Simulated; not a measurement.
# States layer by layer in ten layers of MgO(001)

The density of states of ten layers of MgO(001), projected onto the atoms of each layer (PBE, 10 × 10 k-points in the plane). Symbols along the top name the layers, the dashed line is the valence edge. The brightest or darkest 1 % of values share one colour.

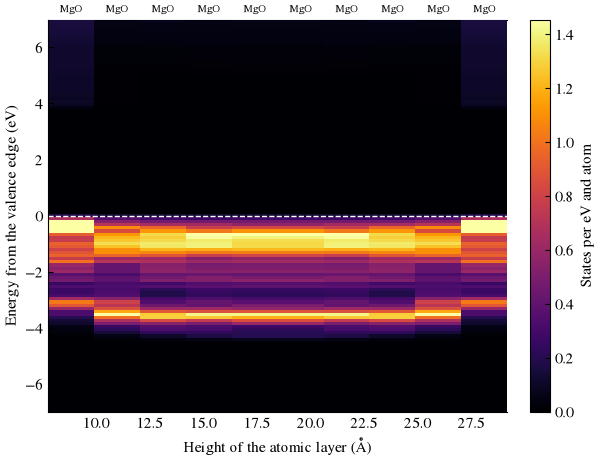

On this mesh of k-points the gap is 3.72 eV, and no layer has states in it.

Unless a measurement is named, the values are calculated.

Cost of the run (SCF and DOS, PBE, MgO, 20 atoms, k-mesh 10×10×1, cutoff 420 eV): 30 s of wall time on 4 threads of Arm Neoverse V1, shared host.
